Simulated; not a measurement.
**Single-point calculation of GdSn3 (part 1 of 2)**

The run: single-point calculation of GdSn3 (Pm-3m, 16 atoms in the cell). Method and program: DFT, PBEsol, dispersion d4, plane waves, PAW, spin-polarised.

The structure was built on a prototype by a generator; it need not be a known phase. Figures and captions count atoms from 1; the log counts them from 0 in places.

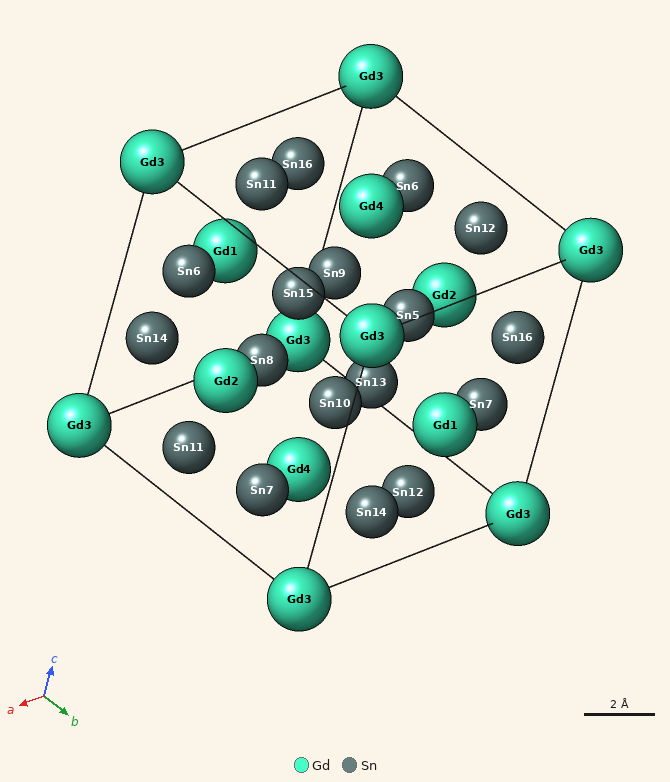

**Figure 1.** The structure as given in the input (spheres-only view of the cell of the calculation, seen at an oblique angle; atoms are numbered from 1 in the order of the input). An atom can appear more than once, as a periodic image.

## Input file
```yaml
crystal:
  lattice:
    - [-4.7334429163, 4.7334429163, 4.7334429163]
    - [4.7334429163, -4.7334429163, 4.7334429163]
    - [4.7334429163, 4.7334429163, -4.7334429163]
  atoms:
    - { symbol: Gd, position: [0.5, 0.0, 0.5], spin: 7.58 }
    - { symbol: Gd, position: [0.0, 0.5, 0.5], spin: 7.58 }
    - { symbol: Gd, position: [0.0, 0.0, 0.0], spin: 7.58 }
    - { symbol: Gd, position: [0.5, 0.5, 0.0], spin: 7.58 }
    - { symbol: Sn, position: [0.5, 0.75, 0.75] }
    - { symbol: Sn, position: [0.0, 0.25, 0.75] }
    - { symbol: Sn, position: [0.0, 0.75, 0.25] }
    - { symbol: Sn, position: [0.5, 0.25, 0.25] }
    - { symbol: Sn, position: [0.25, 0.25, 0.5] }
    - { symbol: Sn, position: [0.75, 0.75, 0.5] }
    - { symbol: Sn, position: [0.75, 0.25, 0.0] }
    - { symbol: Sn, position: [0.25, 0.75, 0.0] }
    - { symbol: Sn, position: [0.25, 0.5, 0.25] }
    - { symbol: Sn, position: [0.75, 0.0, 0.25] }
    - { symbol: Sn, position: [0.75, 0.5, 0.75] }
    - { symbol: Sn, position: [0.25, 0.0, 0.75] }
basis:
  xc_grid: 3
kpoints:
  mp_grid: { grid: [3, 3, 3], shift: [0.0, 0.0, 0.0] }
hamiltonian:
  xc: pbesol
  dispersion: d4
scf:
  occupations: { method: gaussian, width: 0.05 }
  lower_state_search: "off"
output:
  forces: true
  eigenvalues: true
  stress: true
magnetization:
  spin_polarized: true
```

Machine: 8 threads of Intel Xeon (Granite Rapids), 32 GiB of memory available, shared host.

Command:
```bash
dft run input.yaml --threads 8 --pin off --max-ram 14336MiB --backend cpu --events-out ev --progress --plain --runs-dir out
```

## Log
```
Engine: dft, x86_64-unknown-linux-gnu
Pseudopotentials: kind: paw
Pseudopotential: Gd, paw, valence charge 18, recommended cutoff 420 eV (normal), Gd.paw
Pseudopotential: Sn, paw, valence charge 14, recommended cutoff 420 eV (normal), Sn.paw
Functional definition: PBEsol
  exchange = pbesol_x
  correlation = pbesol_c
Crystal: 16 atoms, lattice volume = 424.220 Å³
Basis set: ecut = 420 eV, 8391 PW (Γ), exchange–correlation on 180×180×180 points (27 copies of the dense FFT grid, shifted against one another)
Bands: 163, of which v1, the nominal top of the filled ones, is band 120 counted from 1 (119 counted from 0)
Symmetry: 192 space group operations
Space group: Pm-3m (ITA 221), of the structure as read, at distance tolerance 7.5e-5 Å
Magnetic group: BNS 221.92 (UNI 1594), of the structure as read, at distance tolerance 7.5e-5 Å
k-points: 4 of 27
Non-local potential: Gd, projectors of the file, l = 0: 3, l = 1: 2, l = 2: 2, l = 3: 3
Non-local potential: Sn, projectors of the file, l = 0: 2, l = 1: 2, l = 2: 2, l = 3: 2
PAW form: soft (Blöchl's): semilocal exchange-correlation on the pseudo side does not see the compensation charge
PAW frozen core: Gd, regenerated for the run's functional, and the local potential with it (the file was generated under x = pbe(κ = 0.804, μ = 0.2195149727645171), c = pbe(β = 0.06672455060314922))
PAW frozen core: Sn, regenerated for the run's functional, and the local potential with it (the file was generated under x = pbe(κ = 0.804, μ = 0.2195149727645171), c = pbe(β = 0.06672455060314922))
PAW one-centre angular grid: Gd, 590 points (default); XC on 64 Gauss nodes
PAW one-centre angular grid: Sn, 590 points (default); XC on 64 Gauss nodes
Initial density: superposition of atomic densities (chi_scale 0.1, normalization cell, long waves kept (reshape's long-wave potential 0.00 eV rms))
Starting moments: Σ|m| = 30.32 μB on 4 of 16 sites
Initial wavefunctions: pseudopotential atomic-orbital guess
Functional: x = pbesol(κ = 0.804, μ = 0.12345679012345678), c = pbesol(β = 0.046)
SCF iter   1: F=—  HF=-108324.096886 eV  |F-HF|=—  |Δ(HF+E_count)|=         —  Δρ=1.46e-1 (↑1.27e-1 ↓1.46e-1)  dr2=3.58e2  dr2_m=1.30e1  M=17.037 μB ∫|m|=17.573 μB  β_m=0.06  ethr=3.10e-3  ⟨swp⟩=5.9  Hψ=4832  notcnv=0  defer=9
Mixer restart at iter 1: flushing history
preconditioner: auto → Kerker (q_TF=auto, 2.481 Å⁻¹)  [metal: Δε(μ)=0.003 eV  Ē_g=15.543 eV  σ=0.050 eV  W_gap=0.03  n_scr=86 (ndim 8)  ℏωp=27.5 eV  f_vac=0.000  D(μ)=165.77/eV (n_scr^D=4212)]
spin=Collinear: Kerker preconditioning applied to the charge; magnetization (m = ρ↑ − ρ↓) channel mixes plain (no charge-response kernel on spin).
SCF iter   2: F=—  HF=-108316.168925 eV  |F-HF|=—  |Δ(HF+E_count)|=    7.93e0  Δρ=1.33e-1 (↑1.13e-1 ↓1.33e-1)  dr2=1.12e1  dr2_m=5.77e1  M=28.331 μB ∫|m|=29.218 μB  β_m=0.33  ethr=3.10e-3  ⟨swp⟩=3.4  Hψ=2564  notcnv=0  defer=196
Mixer restart at iter 2: flushing history
SCF iter   3: F=—  HF=-108314.880904 eV  |F-HF|=—  |Δ(HF+E_count)|=    1.29e0  Δρ=7.76e-2 (↑7.76e-2 ↓7.59e-2)  dr2=1.34e1  dr2_m=2.20e1  M=26.136 μB ∫|m|=27.593 μB  β_m=0.06  ethr=3.10e-3  ⟨swp⟩=2.1  Hψ=2627  notcnv=0  defer=184
Mixer restart at iter 3: flushing history
SCF iter   4: F=—  HF=-108315.513456 eV  |F-HF|=—  |Δ(HF+E_count)|=   6.33e-1  Δρ=8.09e-2 (↑7.35e-2 ↓8.09e-2)  dr2=9.71e0  dr2_m=2.25e1  M=26.950 μB ∫|m|=28.095 μB  β_m=0.16  ethr=3.10e-3  ⟨swp⟩=1.5  Hψ=1201  notcnv=0  defer=184
Mixer restart at iter 4: flushing history
SCF iter   5: F=—  HF=-108315.166916 eV  |F-HF|=—  |Δ(HF+E_count)|=   3.47e-1  Δρ=6.89e-2 (↑6.26e-2 ↓6.89e-2)  dr2=9.05e0  dr2_m=1.61e1  M=26.742 μB ∫|m|=27.924 μB  β_m=0.36  ethr=3.10e-3  ⟨swp⟩=1.0  Hψ=1120  notcnv=0  defer=184
Mixer restart at iter 5: flushing history
SCF iter   6: F=—  HF=-108314.398344 eV  |F-HF|=—  |Δ(HF+E_count)|=   7.69e-1  Δρ=4.87e-2 (↑4.21e-2 ↓4.87e-2)  dr2=7.22e0  dr2_m=7.48e0  M=26.609 μB ∫|m|=27.768 μB  β_m=0.20  ethr=3.10e-3  ⟨swp⟩=1.8  Hψ=1203  notcnv=0  defer=184
Mixer restart at iter 6: flushing history
SCF iter   7: F=—  HF=-108314.301353 eV  |F-HF|=—  |Δ(HF+E_count)|=   9.70e-2  Δρ=4.15e-2 (↑3.43e-2 ↓4.15e-2)  dr2=6.36e0  dr2_m=5.11e0  M=26.615 μB ∫|m|=27.758 μB  β_m=0.21  ethr=3.01e-3  ⟨swp⟩=1.2  Hψ=1311  notcnv=0  defer=183
Mixer restart at iter 7: flushing history
SCF iter   8: F=—  HF=-108314.351328 eV  |F-HF|=—  |Δ(HF+E_count)|=   5.00e-2  Δρ=3.52e-2 (↑2.78e-2 ↓3.52e-2)  dr2=5.59e0  dr2_m=3.45e0  M=26.624 μB ∫|m|=27.745 μB  β_m=0.25  ethr=2.65e-3  ⟨swp⟩=1.0  Hψ=1211  notcnv=0  defer=183
Mixer restart at iter 8: flushing history
SCF iter   9: F=—  HF=-108314.572992 eV  |F-HF|=—  |Δ(HF+E_count)|=   2.22e-1  Δρ=2.92e-2 (↑2.17e-2 ↓2.92e-2)  dr2=4.81e0  dr2_m=2.14e0  M=26.636 μB ∫|m|=27.739 μB  β_m=1.00  ethr=2.33e-3  ⟨swp⟩=1.0  Hψ=1170  notcnv=0  defer=183
SCF iter  10: F=—  HF=-108315.508950 eV  |F-HF|=—  |Δ(HF+E_count)|=   9.36e-1  Δρ=7.42e-3 (↑7.42e-3 ↓3.13e-3)  dr2=6.61e-1  dr2_m=5.72e-2  M=26.462 μB ∫|m|=27.472 μB  β_m=1.00  ethr=2.00e-3  ⟨swp⟩=3.6  Hψ=2231  notcnv=0  defer=183
SCF iter  11: F=—  HF=-108318.737318 eV  |F-HF|=—  |Δ(HF+E_count)|=    3.23e0  Δρ=1.98e-2 (↑5.20e-3 ↓1.98e-2)  dr2=1.21e0  dr2_m=5.83e-1  M=27.722 μB ∫|m|=28.267 μB  β_m=1.00  ethr=2.75e-4  ⟨swp⟩=3.2  Hψ=2743  notcnv=0  defer=182
SCF iter  12: F=—  HF=-108319.621373 eV  |F-HF|=—  |Δ(HF+E_count)|=   8.84e-1  Δρ=8.70e-3 (↑6.27e-3 ↓8.70e-3)  dr2=1.17e0  dr2_m=6.76e-3  M=28.113 μB ∫|m|=28.359 μB  β_m=1.00  ethr=2.75e-4  ⟨swp⟩=2.0  Hψ=1375  notcnv=0  defer=182
SCF iter  13: F=—  HF=-108320.598018 eV  |F-HF|=—  |Δ(HF+E_count)|=   9.77e-1  Δρ=3.87e-3 (↑3.87e-3 ↓3.51e-3)  dr2=2.04e-2  dr2_m=5.04e-2  M=27.491 μB ∫|m|=28.023 μB  β_m=0.30  ethr=2.75e-4  ⟨swp⟩=3.0  Hψ=2297  notcnv=0  defer=182
Mixer restart at iter 13: flushing history
spin-set hold released at iteration 13 (site moments contracting): the magnetisation degrees of freedom join the quasi-Newton model from the next iteration; the mixer history was flushed
SCF iter  14: F=—  HF=-108321.208631 eV  |F-HF|=—  |Δ(HF+E_count)|=   6.11e-1  Δρ=2.90e-3 (↑2.90e-3 ↓9.86e-4)  dr2=4.84e-2  dr2_m=1.16e-2  M=27.655 μB ∫|m|=28.106 μB  β_m=0.65  ethr=8.50e-6  ⟨swp⟩=2.5  Hψ=2071  notcnv=0  defer=176
SCF iter  15: F=—  HF=-108322.104557 eV  |F-HF|=—  |Δ(HF+E_count)|=   8.96e-1  Δρ=2.68e-2 (↑3.13e-3 ↓2.68e-2)  dr2=3.78e0  dr2_m=6.16e-1  M=25.984 μB ∫|m|=27.088 μB  β_m=0.39  ethr=8.50e-6  ⟨swp⟩=3.2  Hψ=2581  notcnv=0  defer=176  recentre
SCF iter  16: F=—  HF=-108321.820718 eV  |F-HF|=—  |Δ(HF+E_count)|=   2.84e-1  Δρ=1.49e-3 (↑3.61e-4 ↓1.49e-3)  dr2=1.91e-2  dr2_m=1.66e-3  M=27.683 μB ∫|m|=28.134 μB  β_m=0.48  ethr=8.50e-6  ⟨swp⟩=2.9  Hψ=2794  notcnv=0  defer=185
SCF iter  17: F=—  HF=-108321.818928 eV  |F-HF|=—  |Δ(HF+E_count)|=   1.79e-3  Δρ=5.82e-4 (↑2.40e-4 ↓5.82e-4)  dr2=4.36e-3  dr2_m=1.91e-4  M=27.609 μB ∫|m|=28.105 μB  β_m=0.61  ethr=7.96e-6  ⟨swp⟩=1.0  Hψ=1119  notcnv=0  defer=185
SCF iter  18: F=—  HF=-108321.818675 eV  |F-HF|=—  |Δ(HF+E_count)|=   2.53e-4  Δρ=7.69e-4 (↑1.55e-4 ↓7.69e-4)  dr2=2.70e-3  dr2_m=6.01e-4  M=27.483 μB ∫|m|=28.059 μB  β_m=0.80  ethr=1.82e-6  ⟨swp⟩=2.2  Hψ=1871  notcnv=0  defer=185
SCF iter  19: F=—  HF=-108321.818608 eV  |F-HF|=—  |Δ(HF+E_count)|=   6.72e-5  Δρ=4.75e-4 (↑6.93e-5 ↓4.75e-4)  dr2=1.05e-3  dr2_m=2.30e-4  M=27.473 μB ∫|m|=28.067 μB  β_m=0.53  ethr=1.13e-6  ⟨swp⟩=1.0  Hψ=1119  notcnv=0  defer=185
SCF iter  20: F=—  HF=-108321.818516 eV  |F-HF|=—  |Δ(HF+E_count)|=   9.18e-5  Δρ=1.68e-4 (↑1.98e-5 ↓1.68e-4)  dr2=1.45e-4  dr2_m=2.97e-5  M=27.485 μB ∫|m|=28.076 μB  β_m=0.51  ethr=4.37e-7  ⟨swp⟩=1.6  Hψ=1209  notcnv=0  defer=185
SCF iter  21: F=—  HF=-108321.818497 eV  |F-HF|=—  |Δ(HF+E_count)|=   1.86e-5  Δρ=2.18e-5 (↑1.34e-5 ↓2.18e-5)  dr2=4.11e-6  dr2_m=9.06e-7  M=27.496 μB ∫|m|=28.080 μB  β_m=0.73  ethr=6.06e-8  ⟨swp⟩=1.6  Hψ=1131  notcnv=0  defer=185
SCF iter  22: F=—  HF=-108321.818404 eV  |F-HF|=—  |Δ(HF+E_count)|=   9.39e-5  Δρ=1.58e-5 (↑3.47e-6 ↓1.58e-5)  dr2=9.46e-7  dr2_m=3.06e-7  M=27.504 μB ∫|m|=28.081 μB  β_m=0.87  ethr=1.71e-9  ⟨swp⟩=2.0  Hψ=1936  notcnv=0  defer=185
SCF iter  23: F=—  HF=-108321.818403 eV  |F-HF|=—  |Δ(HF+E_count)|=   4.82e-8  Δρ=7.15e-6 (↑1.34e-6 ↓7.15e-6)  dr2=2.31e-7  dr2_m=5.25e-8  M=27.504 μB ∫|m|=28.080 μB  β_m=0.93  ethr=3.94e-10  ⟨swp⟩=1.1  Hψ=1120  notcnv=0  defer=185
SCF iter  24: F=-108321.818403 eV  HF=-108321.818403 eV  |F-HF|=7.26e-9  |Δ(HF+E_count)|=   2.61e-8  Δρ=1.10e-6 (↑1.96e-7 ↓1.10e-6)  dr2=6.32e-9  dr2_m=1.08e-9  M=27.504 μB ∫|m|=28.080 μB  ethr=4.17e-11  ⟨swp⟩=11.2  Hψ=5998  notcnv=0
SCF 1 converged in 24 iterations: F = -108321.818403 eV  dr2 = 6.32e-9
  greatest PAW one-centre occupation: 0.998 electrons in one spin orbital (limit 2), on the Gd atom at site 3 (counted from 0), in its partial waves of l = 0
```

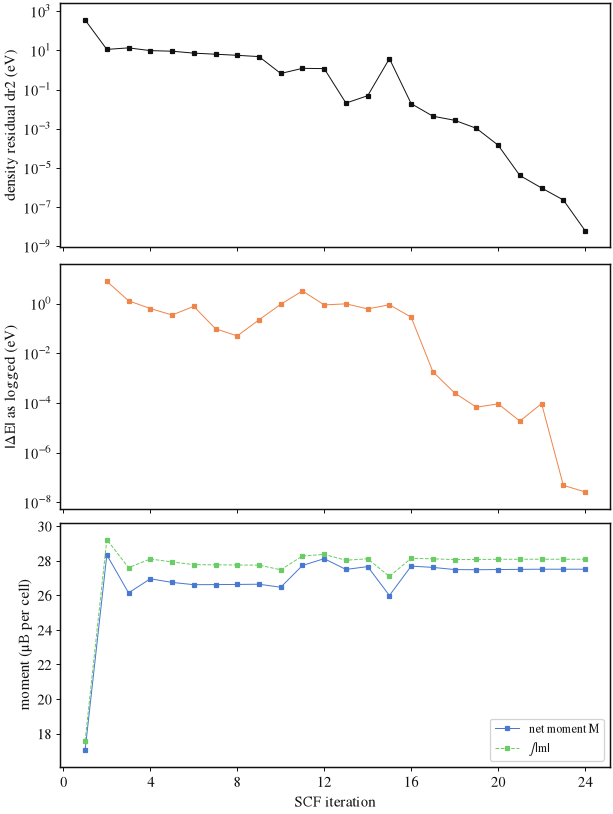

**Figure 2.** Convergence of the self-consistent field: density residual dr2, size of the energy change and magnetic moment against the SCF iteration. The residual falls unevenly and jumps up by a factor of two or more 2 times on the way down. The net moment goes from 17.0 to 27.5 μB per cell.

```
SCF converged after 24 iterations
Magnetization: 27.5039 μB (133.7520 up, 106.2480 down)
Absolute magnetization: 28.0828 μB (∫|ρ↑−ρ↓|, with the PAW one-centre terms)
Spin contamination: 0.4162 ħ² per cell (⟨S²⟩ above its minimum at these occupations)
Per-site moments (μB) at R_I (Å): [(6.882486676729493, 1.3806579535960024), (6.882486676729493, 1.3806579535960024), (6.882486676729493, 1.3806579535960024), (6.882486676729493, 1.3806579535960024), (-0.01624600064079498, 1.3806579535960024), (-0.01624600064079498, 1.3806579535960024), (-0.01624600064079498, 1.3806579535960024), (-0.01624600064079498, 1.3806579535960024), (-0.016246000640794914, 1.3806579535960024), (-0.016246000640794914, 1.3806579535960024), (-0.016246000640794914, 1.3806579535960024), (-0.016246000640794914, 1.3806579535960024), (-0.01624600064079567, 1.3806579535960024), (-0.01624600064079567, 1.3806579535960024), (-0.01624600064079567, 1.3806579535960024), (-0.01624600064079567, 1.3806579535960024)]
Free energy (F): -108321.818403 eV
Harris-Foulkes:  -108321.818403 eV  (|F-HF|=7.26e-9)
Internal energy: -108321.785400 eV  (E = F + TS)
E sigma→0 (E₀):  -108321.801901 eV
Entropy (-TS):   -0.033004 eV (-2.063 meV/atom)
Fermi energy:    12.483380 eV
--- Per-component energies (eV) ---
  E_band       = -841.706927
  E_kinetic    = 3844.757753
  E_local      = -17491.944058  (includes V_loc(G=0)·N_el)
  E_nonlocal   = 829.595458
  E_hartree    = 9420.464592
  E_xc         = -5474.794413
  E_vxc        = -2169.457387  (∫ρ·V_xc dr)
  E_paw        = -74181.603613  (= ΣΔE_a)
  E_vpaw       = -4695.594558  (= ΣTr[D̂ρ^β])
  E_aug_tail   = -0.000005  (compensation charges beyond the density's cutoff)
  E_ewald      = -25270.386203
  E_disp       = -3.937671  (pairwise vdW)
  E_core_change = 6.062760  (= ΣΔE_core)
  E_smearing   = -0.033004  (= −TS)
  E_closure    = -0.000000  (closes the sum)
  Σ components = -108321.818403   (vs F -108321.818403, Δ=0.00e0)
--- Forces (eV/Å), atoms counted from 1 ---
  atom   1  Gd     0.00000000    -0.00000000     0.00000000
  atom   2  Gd     0.00000000    -0.00000000    -0.00000000
  atom   3  Gd     0.00000000    -0.00000000    -0.00000000
  atom   4  Gd     0.00000000    -0.00000000     0.00000000
  atom   5  Sn     0.00000000     0.00000000     0.00000000
  atom   6  Sn    -0.00000000     0.00000000     0.00000000
  atom   7  Sn     0.00000000     0.00000000     0.00000000
  atom   8  Sn     0.00000000     0.00000000     0.00000000
  atom   9  Sn     0.00000000     0.00000000     0.00000000
  atom  10  Sn     0.00000000    -0.00000000    -0.00000000
  atom  11  Sn    -0.00000000     0.00000000     0.00000000
  atom  12  Sn     0.00000000    -0.00000000     0.00000000
  atom  13  Sn     0.00000000     0.00000000    -0.00000000
  atom  14  Sn    -0.00000000    -0.00000000     0.00000000
  atom  15  Sn     0.00000000     0.00000000    -0.00000000
  atom  16  Sn     0.00000000     0.00000000     0.00000000
  max |Σ_I F_I| component: 1.50e-26 eV/Å
--- Stress (GPa, compression-positive) ---
       -4.782560      -0.000000       0.000000
        0.000000      -4.782560      -0.000000
        0.000000       0.000000      -4.782560
  P = ⅓ Tr σ = -4.7826 GPa (-47.826 kbar)
```

Timing: the run behind this (16 atoms in its input) took 5.2 s of wall time on 8 threads of Intel Xeon 6975P-C (Granite Rapids). The machine was shared, and the program was a development build.
